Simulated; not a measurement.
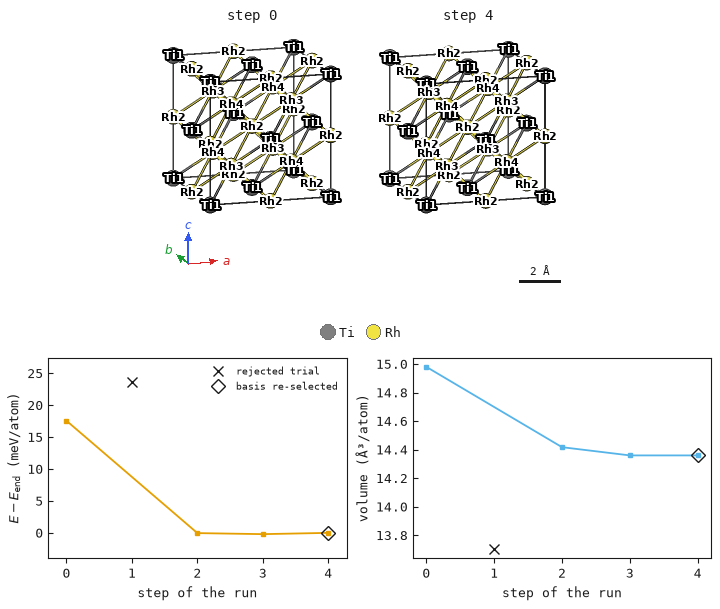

First and last geometry of a relaxation of solid TiRh3 (built on the BiF3 (D0 type) (coarse preliminary run), with the history of the run. The picture is a ball-and-stick view of the conventional cell (4 times the calculation's cell), seen slightly off an axis. Lengths and directions refer to the drawn axes.

Case: BiF3 (D0_3) type (Fm-3m, No. 225).

Computed with an electronic-structure code, DFT r2SCAN, scalar-relativistic, plane waves, PAW.

Input file:
```yaml
crystal:
  lattice:
    - [0.0, 3.105864665, 3.105864665]
    - [3.105864665, 0.0, 3.105864665]
    - [3.105864665, 3.105864665, 0.0]
  atoms:
    - { symbol: Ti, position: [0.0, 0.0, 0.0] }
    - { symbol: Rh, position: [0.5, 0.5, 0.5] }
    - { symbol: Rh, position: [0.25, 0.25, 0.25] }
    - { symbol: Rh, position: [0.75, 0.75, 0.75] }
basis:
  ecutwfc: 500
kpoints:
  mp_grid: { grid: [6, 6, 6] }
hamiltonian:
  xc: r2scan
scf:
  occupations: { method: gaussian, width: 0.1 }
  lower_state_search: "off"
output:
  forces: true
  stress: true
  eigenvalues: true
relax:
  adjacent_minimum: "off"
  f_tol: 0.04
  max_steps: 70
  cell: { stress_tol: 0.4 }
```

Command:
```bash
dft run input.yaml --threads 1 --pin off --max-ram 3072MiB --backend cpu --events-out ev --progress --plain --runs-dir out
```

**Did the run converge, and what did it change?**

It converged. Over 2 accepted moves (4 points after the start) the energy falls by 17.6 meV per atom. All forces vanish by symmetry, so only the cell relaxes. Pressure: −8.76 GPa at the start and 0.06 GPa at the end. The line search rejected the trial step at point 1 of the run. At 1 point the geometry stayed and the basis and grid were re-selected for the new cell (energy shift of 0.2 meV per atom at most each time). No atom moves by more than 0.005 Å relative to the cell. The volume changes by −4.1 %, with a = b = c 6.212 → 6.125 Å (−1.4 %). Some distances before and after: Rh2–Rh3 2.690 → 2.652 Å, Ti1–Rh3 2.690 → 2.652 Å. The space group stays Fm-3m (No. 225). Cost: 31 s on 1 thread of Arm Neoverse V2 (shared host), peak memory 0.56 GiB.
